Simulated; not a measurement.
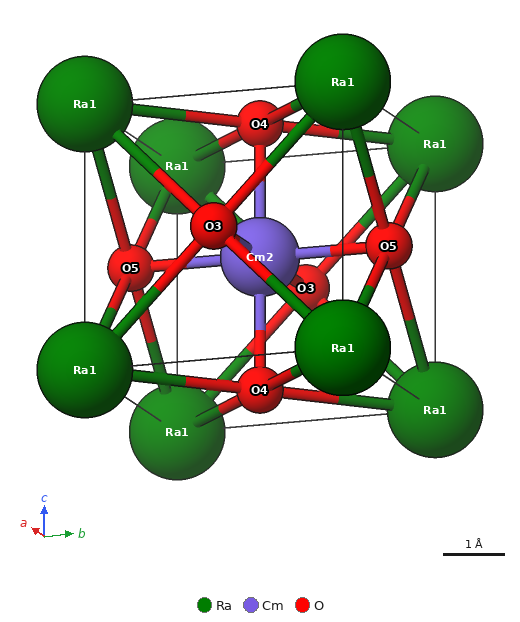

**Figure 1.** The structure as given in the input (ball-and-stick view of the cell of the calculation, seen at an oblique angle; atoms are numbered from 1 in the order of the input).

Single-point calculation of RaCmO3

The run: single-point calculation of RaCmO3 (Pm-3m, 5 atoms in the cell). Method and program: DFT PBE+U, scalar-relativistic, plane waves, PAW, Ueff = 3.5 eV on Cm f, spin-polarised.

The structure was built on a prototype by a generator; it need not be a known phase. Figures and captions count atoms from 1; the log counts them from 0 in places.

### Log
```
Warning: checkpoint.read: spin seed differs: saved 72760673b515…, current bb39a3877474…; the loaded state replaces the seed-built initial guess (but the starting_ns of a DFT+U solve that opens without the state's occupation matrices), so the run may converge into the producing seed's basin, or, where the symmetry group that follows from this deck's starting moments and starting_ns does not hold the saved magnetisation, lose that magnetisation at its first build. Where atoms have moved since the state was saved, this difference can also decide whether moments are moved with them. A self-consistent run of this deck without the state starts from its starting moments and, under a DFT+U term, its starting_ns
Ra: projections on atomic orbitals take those of the free atom [Xe 4f14] 5d10 6s2 6p6 7s2, of charge +0.00 (hamiltonian.pseudopotentials.projection_atoms); the dataset's partial waves leave at most 7.9e-6 of an orbital's norm unspanned inside its sphere
Cm: projections on atomic orbitals take those of the free atom [Xe 4f14 5d10] 5f7 6s2 6p6 6d1 7s2, of charge +0.00 (hamiltonian.pseudopotentials.projection_atoms); the dataset's partial waves leave at most 1.5e-4 of an orbital's norm unspanned inside its sphere
O: projections on atomic orbitals take those of the free atom [He] 2s2 2p4, of charge +0.00 (hamiltonian.pseudopotentials.projection_atoms); the dataset's partial waves leave at most 1.9e-8 of an orbital's norm unspanned inside its sphere
Engine: dft, aarch64-unknown-linux-gnu
Pseudopotentials: kind: paw
Pseudopotential: Ra, paw, valence charge 20, recommended cutoff 540 eV (normal), Ra.paw
Pseudopotential: Cm, paw, valence charge 18, recommended cutoff 420 eV (normal), Cm.paw
Pseudopotential: O, paw, valence charge 6, recommended cutoff 420 eV (normal), O.paw
Functional definition: PBE
  parameter kappa = 0.804
  parameter beta = 0.06672455060314922
  exchange = pbe_x(kappa = kappa, mu = beta*pi^2/3)
  correlation = pbe_c(beta = beta)
Crystal: 5 atoms, lattice volume = 90.682 Å³
Basis set: ecut = 600 eV, 2969 PW (Γ), exchange–correlation on 90×90×90 points (8 copies of the dense FFT grid, shifted against one another)
Bands: 38, of which v1, the nominal top of the filled ones, is band 28 counted from 1 (27 counted from 0)
Symmetry: 48 space group operations
Space group: Pm-3m (ITA 221), of the structure as read, at distance tolerance 4.5e-5 Å
Magnetic group: BNS 221.92 (UNI 1594), of the structure as read, at distance tolerance 4.5e-5 Å
k-points: 20 of 216
Non-local potential: Ra, projectors of the file, l = 0: 3, l = 1: 3, l = 2: 3, l = 3: 3
Non-local potential: Cm, projectors of the file, l = 0: 3, l = 1: 2, l = 2: 2, l = 3: 3
Non-local potential: O, projectors of the file, l = 0: 2, l = 1: 2, l = 2: 1
PAW form: soft (Blöchl's): semilocal exchange-correlation on the pseudo side does not see the compensation charge
PAW one-centre angular grid: Ra, 590 points (default); XC on 64 Gauss nodes
PAW one-centre angular grid: Cm, 590 points (default); XC on 64 Gauss nodes
PAW one-centre angular grid: O, 110 points (default); XC on 64 Gauss nodes
Initial density: read from a saved state, or passed on in memory by an earlier SCF of this step, an earlier step, the calling program or the single point that the run made first
Stability of the state it starts from, as read at its close in the collinear treatment: not read negative (Ritz values of 1 − χ₀K, real part plus size of imaginary part, from 0.76 to 1.0, by its mixing steps under the symmetry group of the SCF that read it); its run was given moments
Starting moments: Σ|m| = 6.54 μB on 1 of 5 sites; this step starts from the density that it was given
Initial wavefunctions: pseudopotential atomic-orbital guess
Functional: x = pbe(κ = 0.804, μ = 0.2195149727645171), c = pbe(β = 0.06672455060314922)
iter 1 solved again at ethr=8.54e-6 eV; its pass at ethr=3.10e-3 eV (dr2=4.78e-3 eV) is discarded
SCF iter   1: F=—  HF=-33260.038657 eV  |F-HF|=—  |Δ(HF+E_count)|=         —  Δρ=1.74e-3 (↑1.74e-3 ↓3.50e-5)  dr2=3.61e-3  dr2_m=6.09e-4  M=6.000 μB ∫|m|=7.176 μB  β_m=0.30  ethr=8.54e-6  ⟨swp⟩=2.3  Hψ=9918  notcnv=0
preconditioner: auto → Resta (q_TF=auto, 2.518 Å⁻¹)  ε∞=4.8  [insulator: Δε(μ)=0.098 eV  Ē_g=12.998 eV  σ=0.050 eV  W_gap=0.64  n_scr=26 (ndim 8)  ℏωp=25.3 eV  f_vac=0.015  D(μ)=2.01/eV (n_scr^D=18)  ε∞_Penn≈4.8]
spin=Collinear: Resta preconditioning applied to the charge; magnetization (m = ρ↑ − ρ↓) channel mixes plain (no charge-response kernel on spin).
SCF iter   2: F=—  HF=-33260.038189 eV  |F-HF|=—  |Δ(HF+E_count)|=   4.68e-4  Δρ=8.46e-4 (↑8.46e-4 ↓3.39e-4)  dr2=5.99e-4  dr2_m=2.18e-4  M=6.000 μB ∫|m|=7.178 μB  β_m=0.38  ethr=6.44e-6  ⟨swp⟩=2.2  Hψ=2116  notcnv=0
SCF iter   3: F=—  HF=-33260.038136 eV  |F-HF|=—  |Δ(HF+E_count)|=   5.34e-5  Δρ=4.52e-4 (↑4.52e-4 ↓1.98e-4)  dr2=1.74e-4  dr2_m=6.68e-5  M=6.000 μB ∫|m|=7.176 μB  β_m=0.56  ethr=1.07e-6  ⟨swp⟩=1.4  Hψ=1690  notcnv=0
SCF iter   4: F=—  HF=-33260.038117 eV  |F-HF|=—  |Δ(HF+E_count)|=   1.85e-5  Δρ=7.44e-5 (↑6.86e-5 ↓7.44e-5)  dr2=1.06e-5  dr2_m=2.12e-6  M=6.000 μB ∫|m|=7.172 μB  β_m=0.71  ethr=3.11e-7  ⟨swp⟩=2.0  Hψ=2173  notcnv=0
SCF iter   5: F=—  HF=-33260.038118 eV  |F-HF|=—  |Δ(HF+E_count)|=   1.07e-6  Δρ=3.28e-5 (↑3.28e-5 ↓1.57e-5)  dr2=1.29e-6  dr2_m=1.98e-7  M=6.000 μB ∫|m|=7.171 μB  β_m=0.77  ethr=1.89e-8  ⟨swp⟩=2.2  Hψ=2328  notcnv=0
SCF iter   6: F=—  HF=-33260.038118 eV  |F-HF|=—  |Δ(HF+E_count)|=   1.99e-7  Δρ=1.16e-5 (↑1.16e-5 ↓2.94e-6)  dr2=1.65e-7  dr2_m=2.40e-8  M=6.000 μB ∫|m|=7.171 μB  β_m=0.88  ethr=2.30e-9  ⟨swp⟩=2.0  Hψ=2430  notcnv=0
SCF iter   7: F=-33260.038118 eV  HF=-33260.038118 eV  |F-HF|=4.84e-9  |Δ(HF+E_count)|=   2.90e-8  Δρ=3.05e-6 (↑3.05e-6 ↓1.31e-6)  dr2=1.43e-8  dr2_m=1.18e-9  M=6.000 μB ∫|m|=7.171 μB  ethr=1.79e-10  ⟨swp⟩=5.5  Hψ=5734  notcnv=0
SCF 1 converged in 7 iterations: F = -33260.038118 eV  dr2 = 1.43e-8
  greatest PAW one-centre occupation: 0.995 electrons in one spin orbital (limit 2), on the Cm atom at site 1 (counted from 0), in its partial waves of l = 0
```

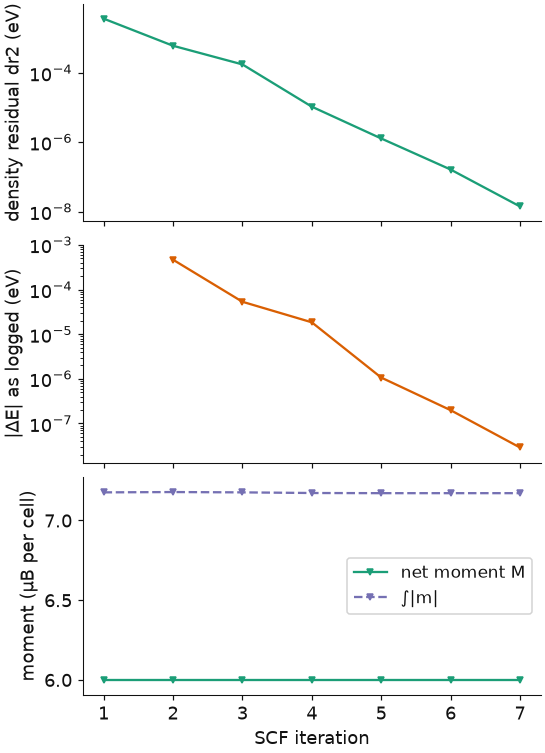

**Figure 2.** Convergence of the self-consistent field: density residual dr2, size of the energy change and magnetic moment against the SCF iteration. The residual falls at every step. The net moment stays at 6.0 μB per cell.

```
SCF converged after 7 iterations
Magnetization: 6.0000 μB (31.0000 up, 25.0000 down)
Absolute magnetization: 7.1707 μB (∫|ρ↑−ρ↓|, with the PAW one-centre terms)
Spin contamination: 0.4370 ħ² per cell (⟨S²⟩ above its minimum at these occupations)
Per-site moments (μB) at R_I (Å): [(0.00898351103995773, 1.3104365659129724), (5.932993035504498, 0.926618582071875), (-0.191939153781394, 0.926618582071875), (-0.19193915378139437, 0.926618582071875), (-0.1919391537813945, 0.926618582071875)]
Free energy (F): -33260.038118 eV
Harris-Foulkes:  -33260.038118 eV  (|F-HF|=4.84e-9)
Internal energy: -33260.035600 eV  (E = F + TS)
E sigma→0 (E₀):  -33260.036859 eV
Entropy (-TS):   -0.002518 eV (-0.504 meV/atom)
Fermi energy:    11.084147 eV
--- Per-component energies (eV) ---
  E_band       = -476.775146
  E_kinetic    = 1210.257566
  E_local      = -5369.687524  (includes V_loc(G=0)·N_el)
  E_nonlocal   = 1398.663130
  E_hartree    = 1982.072278
  E_xc         = -1000.753594
  E_vxc        = -675.771153  (∫ρ·V_xc dr)
  E_hubbard    = 0.869766  (on-site DFT+U / exact-exchange correction)
  E_vhub       = -10.472384  (the Hubbard potential's part of the band-sum identity)
  E_paw        = -25799.688158  (= ΣΔE_a)
  E_vpaw       = -993.910376  (= ΣTr[D̂ρ^β])
  E_aug_tail   = 0.000725  (compensation charges beyond the density's cutoff)
  E_ewald      = -5681.769790
  E_smearing   = -0.002518  (= −TS)
  E_closure    = 0.000000  (closes the sum)
  Σ components = -33260.038118   (vs F -33260.038118, Δ=0.00e0)
--- Forces (eV/Å), atoms counted from 1 ---
  atom   1  Ra    -0.00000000     0.00000000    -0.00000000
  atom   2  Cm     0.00000000    -0.00000000     0.00000000
  atom   3  O      0.00000000    -0.00000000     0.00000000
  atom   4  O      0.00000000    -0.00000000    -0.00000000
  atom   5  O      0.00000000    -0.00000000     0.00000000
  max |Σ_I F_I| component: 9.49e-29 eV/Å
--- Stress (GPa, compression-positive) ---
        0.039769      -0.000000       0.000000
        0.000000       0.039769       0.000000
       -0.000000       0.000000       0.039769
  P = ⅓ Tr σ = 0.0398 GPa (0.398 kbar)
--- Band table (eV; the first three rows and the last of 40) ---
  k-point 0 ↑: bands = ["-51.1221", "-51.1221", "-51.1206", "-51.1206", "-51.1206", "-38.7381", "-17.1142", "-8.8659", "-8.8659", "-8.8659", "-5.4730", "-5.2377", "-5.2377", "1.2105", "1.2105", "1.2105", "7.5945", "7.5945", "7.5945", "7.6694", "7.6694", "7.6694", "8.2975", "9.8240", "9.8240", "9.8240", "10.3826", "10.3826", "10.3826", "12.0521", "12.0521", "12.0521", "14.4620", "15.0138", "15.0138", "15.0138", "15.1875", "15.1875"]
  k-point 1 ↑: bands = ["-51.1221", "-51.1220", "-51.1206", "-51.1206", "-51.1206", "-38.7378", "-17.1108", "-9.1091", "-8.8624", "-8.8624", "-5.4400", "-5.2350", "-4.8415", "1.2167", "1.2205", "1.2205", "7.5478", "7.5925", "7.5925", "7.6328", "7.7180", "7.7180", "8.2924", "9.5226", "9.6997", "9.6997", "10.1654", "10.1654", "10.2989", "11.2128", "12.0006", "12.0006", "15.0540", "15.1318", "15.5232", "15.5668", "15.5668", "15.6256"]
  k-point 2 ↑: bands = ["-51.1221", "-51.1220", "-51.1206", "-51.1206", "-51.1206", "-38.7371", "-17.1040", "-9.4922", "-8.8553", "-8.8553", "-5.4800", "-5.2296", "-3.9992", "1.2268", "1.2405", "1.2405", "7.4887", "7.5582", "7.5616", "7.5616", "7.8801", "7.8801", "8.2821", "8.6401", "9.3640", "9.3640", "9.8449", "9.8449", "10.1571", "10.2127", "11.9449", "11.9449", "15.4156", "15.9459", "16.2562", "16.7523", "16.7523", "17.0795"]
  k-point 19 ↓: bands = ["-51.1207", "-51.1207", "-51.1193", "-51.1193", "-51.1193", "-35.1520", "-17.0657", "-8.1112", "-8.1112", "-8.1112", "-2.7689", "-2.7689", "-2.7689", "0.8021", "0.8021", "0.8021", "7.2586", "7.4201", "7.4201", "8.5174", "8.5174", "8.5174", "10.1767", "10.1767", "10.1767", "15.0626", "15.0626", "15.0626", "15.3477", "15.4505", "15.4505", "15.4505", "17.0676", "17.0676", "17.0676", "19.5662", "19.9158", "19.9158"]
Occupation matrices written to [file]
--- Löwdin populations: 5 sites ---
  site symbol       q [e]    m [muB]
     0     Ra     18.1261     0.0046
     1     Cm     17.5129     6.5940
     2      O      6.6888    -0.2097
     3      O      6.6888    -0.2097
     4      O      6.6888    -0.2097
  spilling = 0.005262 (of n_electrons = 56.000000)
--- Occupation matrices: 1 shell (run DFT+U table (all-electron-ortho-atomic); ε = 8.79e-4) ---
  Cm1 f_5F: site group Oh (m-3m)
  Cm1 f_5F up     Tr n = 6.7218  λ = 0.910 0.910 0.910 0.997 0.997 0.997 0.999  [3× z3 0.33 (T1u 1.00) T1u(1.00) | 3× z(x2-y2) 0.33 (T2u 1.00) T2u(1.00) | xyz 1.00 (A2u 1.00) A2u(1.00)]
  Cm1 f_5F dn     Tr n = 0.2564  λ = 0.001 0.022 0.022 0.022 0.063 0.063 0.063  [xyz 1.00 (A2u 1.00) A2u(1.00) | 3× z(x2-y2) 0.33 (T2u 1.00) T2u(1.00) | 3× z3 0.33 (T1u 1.00) T1u(1.00)]
  Tr n, λ and their labels are of the run-group-symmetrised matrices; stabiliser: 48 of 96 elements of G0×{1,Θ} (closed), max defect 4.2e-15 at τ = 1.9e-4
```

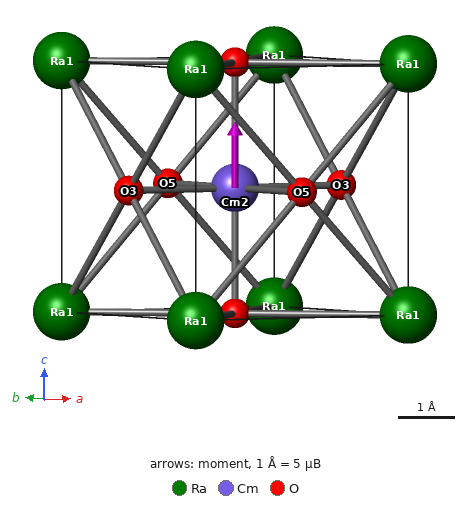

**Figure 3.** Magnetic moments of the sites as pink arrows (ball-and-stick view of the cell of the calculation, seen at an oblique angle; atoms are numbered from 1 in the order of the input); small moments hardly show. The run is collinear, so the axis drawn is arbitrary. Site moments: Cm2 (5.93 μB); all 3 O atoms (−0.19 μB). They are counted near the atoms and needn't add up to the moment of the cell.

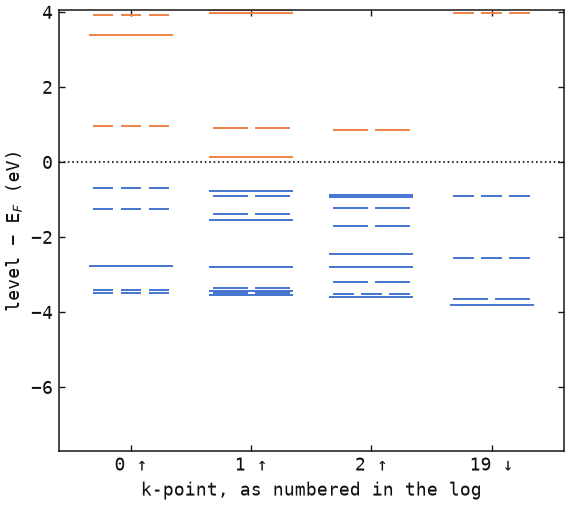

**Figure 4.** Kohn–Sham levels near the Fermi level (dotted) at the few k-points that the log prints; levels within 0.02 eV of each other stand side by side. The system is metallic on the full mesh.

The run was set up as follows.

### Input
```yaml
crystal:
  lattice:
    - [4.4926961555, 0.0, 0.0]
    - [0.0, 4.4926961555, 0.0]
    - [0.0, 0.0, 4.4926961555]
  atoms:
    - { symbol: Ra, position: [0.0, 0.0, 0.0] }
    - { symbol: Cm, position: [0.5, 0.5, 0.5], spin: 6.54 }
    - { symbol: O, position: [0.0, 0.5, 0.5] }
    - { symbol: O, position: [0.5, 0.5, 0.0] }
    - { symbol: O, position: [0.5, 0.0, 0.5] }
basis:
  ecutwfc: 600
  ecutrho_ratio: 5
kpoints:
  mp_grid: { grid: [6, 6, 6] }
hamiltonian:
  xc: pbe
  hubbard: { sites: [{ species: Cm, l: f, u_eff: 3.5 }] }
scf:
  occupations: { method: gaussian, width: 0.05 }
  lower_state_search: "off"
output:
  forces: true
  stress: true
  eigenvalues: true
  populations: true
  hubbard: { sites: [{ species: Cm, l: f }] }
magnetization:
  spin_polarized: true
checkpoint:
  read: start.run
  write: ck
  compress: false
  write_wavefunctions: false
  write_every: 100000
```

Run as:
```bash
dft run input.yaml --threads 4 --pin off --max-ram 6144MiB --backend cpu --events-out ev --progress --plain --runs-dir out
```

### Summary

- outcome: converged
- space group (tolerance 0.01 Å): Pm-3m (221)
- electrons treated: 56
- free energy: −33260.0381 eV
- Fermi energy: 11.084 eV
- gap on the k-point mesh: none (metallic)
- net moment of the cell: 6.00 μB
- integrated absolute moment: 7.17 μB
- pressure: 0.04 GPa
- largest force (length of the vector): under 0.001 eV/Å
- hardware: 4 threads of Arm Neoverse V1, 24 GiB of memory available, shared host
- wall time: 5.1 s (CPU time 19 s)
- peak memory: 0.86 GiB

### Remarks

The electronic state found may not be the lowest one. DFT+U on an f shell has many self-consistent states, and spin–orbit coupling is left out here.
